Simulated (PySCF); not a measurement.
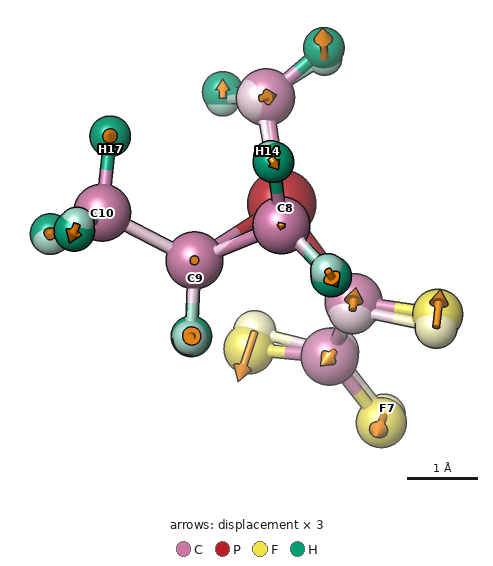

This is a relaxation of C₆H₈F₃P. The starting structure is drawn faded, the final one solid; orange arrows show the displacements, magnified 3 times. The two geometries are superimposed by the best rigid fit.

A ball-and-stick model, seen from a free direction.

The start comes from GFN2-xTB. Its atoms were then displaced at random by about 0.01 Å.

These are results of PySCF 2.14.0, density-fitted response routines, PBE0-D3(BJ)/def2-SVP geometry optimisation, gas phase, not measurements. 

### Describe the change and its energy.

Over 16 geometry steps the energy falls by 5.36 kcal/mol. The atom that moves furthest after the best rigid fit is an F atom (0.27 Å). By element the largest moves are F 0.27 Å, H 0.21 Å, C 0.13 Å, P 0.06 Å. Near-neighbour distances that change, for instance: C–H 1.060 → 1.094 Å, C–P 1.871 → 1.838 Å, C–P 1.801 → 1.832 Å, C–F 1.335 → 1.310 Å. Bond angles that change, for instance: H–C–H 109.9° → 117.7°, C–P–C 135.5° → 130.6°, P–C–H 111.9° → 116.7°.

Time and hardware: the PBE0-D3(BJ)/def2-SVP geometry optimisation behind this (18 atoms in its input) needed 8.5 min of wall time on one thread of Arm Neoverse N1, with a peak memory of 0.87 GiB. The host was shared, so the time is rough.
